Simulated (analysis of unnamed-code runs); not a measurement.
# Potential alignment for Cd_Ga in GaN, charge −1

Cd on a Ga site in GaN (F4̄3m), in a supercell of 54 atoms by PBEsol in Quantum ESPRESSO. The plot shows how the electrostatic potential at each atom differs from that in the perfect host once the defect carries the charge −1, beside the potential of a point charge in the host's dielectric, repeated with the cell.

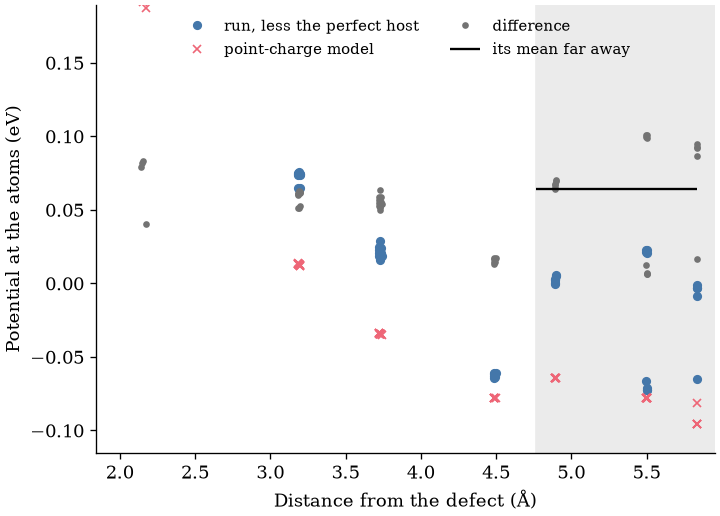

Near the defect the model needn't fit, since the charge is spread out and the atoms there have moved; far away the two should differ by a constant alone. The shaded range begins at 4.8 Å, the radius of the largest sphere that fits into the cell around the defect. Over the 19 atoms there the difference averages 0.064 eV, with a spread of 0.035 eV. The correction to the formation energy is the model's energy plus the charge times that shift: 0.232 + (−1) × (0.064) = 0.168 eV. The marks of four atoms near the defect lie partly outside the plot.

Values given without a source come from calculations.

Wall times in the study that this comes from, which may hold more runs than are used here (Quantum ESPRESSO's pw.x and pp.x, CdGa26N27, 54 atoms, cutoff 367.4 eV), all on 2 MPI ranks of Intel Xeon 6975P-C (Granite Rapids), shared host:

| run | level | charge | k-mesh | wall time |
| --- | --- | --- | --- | --- |
| relaxation of atoms and post-processing | PBEsol | -1 | – | 13 min |
| SCF and post-processing | PBEsol | -1 | 2×2×2 | 4.3 min |
| relaxation of atoms and post-processing | PBEsol, spin-polarised | 0 | – | 35 min |
| SCF and post-processing | PBEsol, spin-polarised | 0 | 2×2×2 | 10 min |
